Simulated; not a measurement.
## C$_{4}$H$_{14}$N$_{2}$O$_{2}$Si: single-point calculation

C$_{4}$H$_{14}$N$_{2}$O$_{2}$Si, multiplicity 2, SMILES CN(C)[Si](O)(O)N(C)C, set up with UKS BHLYP-d3bjatm/STO-3G.

The geometry comes from this level: PBE0-D4/def2-TZVP.

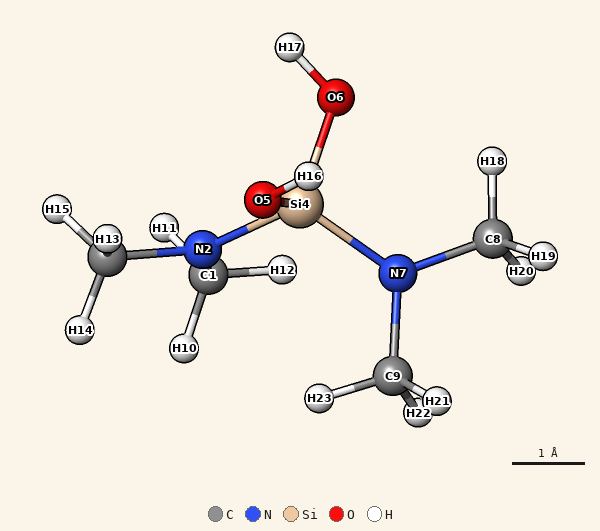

Figure 1. The structure as given in the input (ball-and-stick view, seen at a tilt; atoms are numbered from 1 in the order of the input). Bond lengths as drawn: C–H 1.09 to 1.10 Å, C–N 1.44 Å, H–O 0.96 Å, N–Si 1.70 Å and O–Si 1.65 Å.

### The input
```yaml
crystal:
  periodic: [false, false, false]
  atoms:
    - {symbol: C, position_ang: [-0.938265, 0.384953, -1.881656]}
    - {symbol: N, position_ang: [-0.516412, 1.098235, -0.701879]}
    - {symbol: C, position_ang: [-1.122162, 2.398800, -0.565463]}
    - {symbol: Si, position_ang: [0.710182, 0.463069, 0.293940]}
    - {symbol: O, position_ang: [0.704914, 1.504910, 1.573967]}
    - {symbol: O, position_ang: [2.222110, 0.398568, -0.364728]}
    - {symbol: N, position_ang: [0.396414, -1.171301, 0.654506]}
    - {symbol: C, position_ang: [1.371972, -2.231979, 0.670597]}
    - {symbol: C, position_ang: [-0.905398, -1.576127, 1.123557]}
    - {symbol: H, position_ang: [-2.027444, 0.240079, -1.888163]}
    - {symbol: H, position_ang: [-0.672516, 0.922444, -2.802948]}
    - {symbol: H, position_ang: [-0.470083, -0.600530, -1.920193]}
    - {symbol: H, position_ang: [-0.787455, 2.880512, 0.351716]}
    - {symbol: H, position_ang: [-2.217387, 2.317901, -0.528796]}
    - {symbol: H, position_ang: [-0.873739, 3.054261, -1.413019]}
    - {symbol: H, position_ang: [1.337320, 1.309335, 2.265965]}
    - {symbol: H, position_ang: [2.583959, 1.239115, -0.646849]}
    - {symbol: H, position_ang: [2.326417, -1.877448, 0.285065]}
    - {symbol: H, position_ang: [1.530972, -2.623176, 1.686165]}
    - {symbol: H, position_ang: [1.043326, -3.074694, 0.046715]}
    - {symbol: H, position_ang: [-0.876294, -1.922420, 2.166407]}
    - {symbol: H, position_ang: [-1.307100, -2.398299, 0.515272]}
    - {symbol: H, position_ang: [-1.608629, -0.743108, 1.065220]}
basis:
  gaussian: {orbitals: STO-3G, final_grid: {core_spheres: 20, valence_spheres: 16, degree: 47}}
magnetization: {spin_polarized: true, initial_magnetization: 1}
hamiltonian: {xc: {name: BHLYP}, dispersion: d3bjatm, pseudopotentials: {relativity: scalar}}
output: {forces: true}
```

Machine: 4 CPU threads, shared host.

Run as:
```bash
dft run in.yaml --threads 4 --pin off --events-out ev --progress --plain --max-ram 46080MiB --backend cpu
```

### What the program printed
```
Error: a molecule whose nuclei and cores have a total charge of 82 cannot have a net charge of 0 together with 1 unpaired electrons
```

### What the run reported

```csv
quantity,value
outcome,refused by the program
```

### Diagnosis

A setting was made wrong on purpose: the charge and multiplicity don't fit the number of electrons. The program refused the input: “a molecule whose nuclei and cores have a total charge of 82 cannot have a net charge of 0 together with 1 unpaired electrons”

Timing: the run behind this (23 atoms in its input) lasted 0.05 s of wall time on 4 threads of AMD EPYC 7R13. The machine was shared, and the program was a development build.
